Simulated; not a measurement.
**CHNaS (triplet): density, localisation and related maps**

Input

```
crystal:
  periodic: [false, false, false]
  atoms:
    - {symbol: C, position_ang: [-0.539750, 0.449640, 0.491788]}
    - {symbol: Na, position_ang: [0.179009, 0.052920, -1.759344]}
    - {symbol: S, position_ang: [1.005992, 0.017941, 0.940166]}
    - {symbol: H, position_ang: [-1.244500, 1.160608, 0.963990]}
basis:
  gaussian:
    orbitals: def2-TZVPD
total_charge: 0
magnetization:
  spin_polarized: true
  initial_magnetization: 2
hamiltonian:
  xc: pbe0
output: {forces: true, orbitals: {seedname: orbitals}}
```

Launched as:

```sh
dft run input.yaml --threads 1 --pin off --max-ram 2610MiB --events-out events.jsonl --progress --plain --runs-dir runs
```

Geometry: BLYP-D3(BJ)/def2-SVP.

These are results of isolated molecule in a Gaussian basis; Kohn-Sham density functional theory, functional PBE0, not measurements.

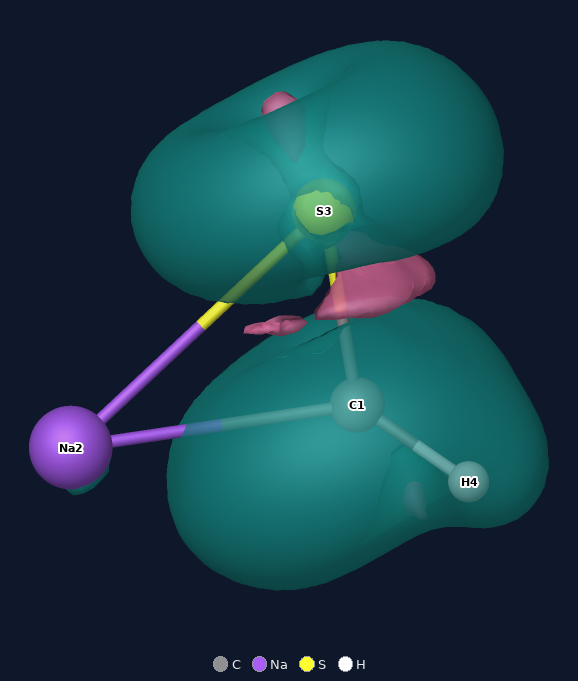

Figure 1. Isosurfaces of the spin density (α minus β) at +0.02 (teal) and −0.02 e/Å³ (pink), seen across its widest extent.

Question: Which atoms carry the spin?

Answer: The unpaired spin (2 electrons) lies mostly on C1 (about 1.1), S3 (about 0.7), Na2 (about 0.1) and H4 (about 0.1), in electrons by Hirshfeld's partition.

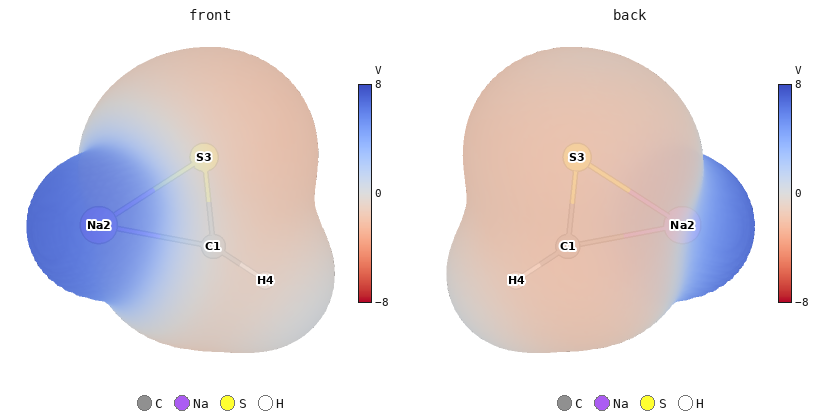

Figure 2. The electrostatic potential painted on the density surface at 0.002 e/bohr³, seen from the front and from behind; red is negative and blue positive.

Question: Where is the surface potential most negative and most positive?

Answer: The most negative region (about −1.9 V) lies over C1 and S3, the most positive (about +6.6 V) over Na2.

Question: What dipole moment does the calculation give?

Answer: Its dipole moment is 8.12 D.

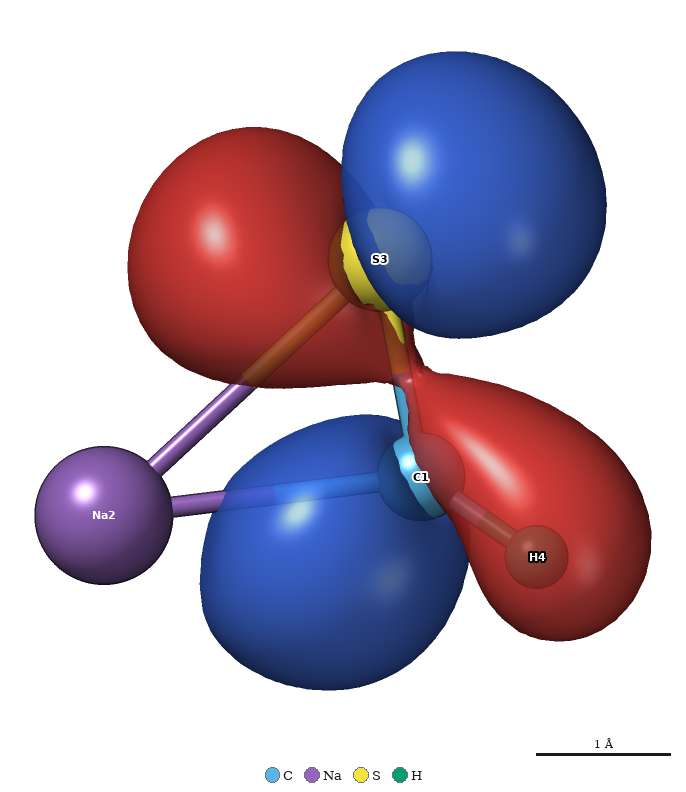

Figure 3. The HOMO−1 (α) at ±0.1 Å⁻³ᐟ² (red and blue are the two phases), seen across its widest extent.

Question: Describe this orbital and give its energy.

Answer: By Hirshfeld shares it lies mainly on S3 (about 55 %), C1 (about 35 %), Na2 (about 5 %) and H4 (about 5 %). Its energy is −4.88 eV.

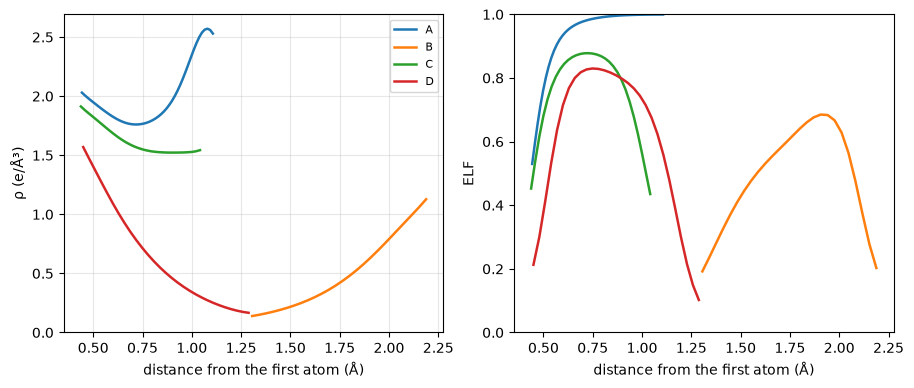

Figure 4. Total electron density and electron localisation function along straight lines between neighbouring atoms. The curves leave out the atomic cores.

Question: Which curve belongs to which contact (C–H, C–Na, C–S and Na–S)? The first atom named is at distance zero.

Answer: Curve A: C–H (1.11 Å): ρ is about 1.9 e/Å³ halfway; the ELF climbs to about 1 towards the hydrogen, as it does in any bond to H: an ordinary covalent bond to hydrogen. Curve B: Na–S (2.82 Å): ρ is about 0.18 e/Å³ halfway; the ELF peaks at about 0.70 in the valence shell of S, 0.9 Å from its nucleus, and is about 0.35 at the midpoint; an ionic contact with no shared pair. Curve C: C–S (1.67 Å): ρ is about 1.5 e/Å³ halfway; the ELF peaks at about 0.90 between the atoms (localised, covalent bonding). Curve D: C–Na (2.40 Å): ρ at the midpoint is about 0.2 e/Å³; the ELF peaks at about 0.85 in the valence shell of C, 0.7 Å from its nucleus, and is about 0.30 at the midpoint.

Timing: the run behind this (4 atoms in its input) took 7.8 s of wall time on one thread of Arm Neoverse V2. The host was shared with other jobs. The program was a development build.
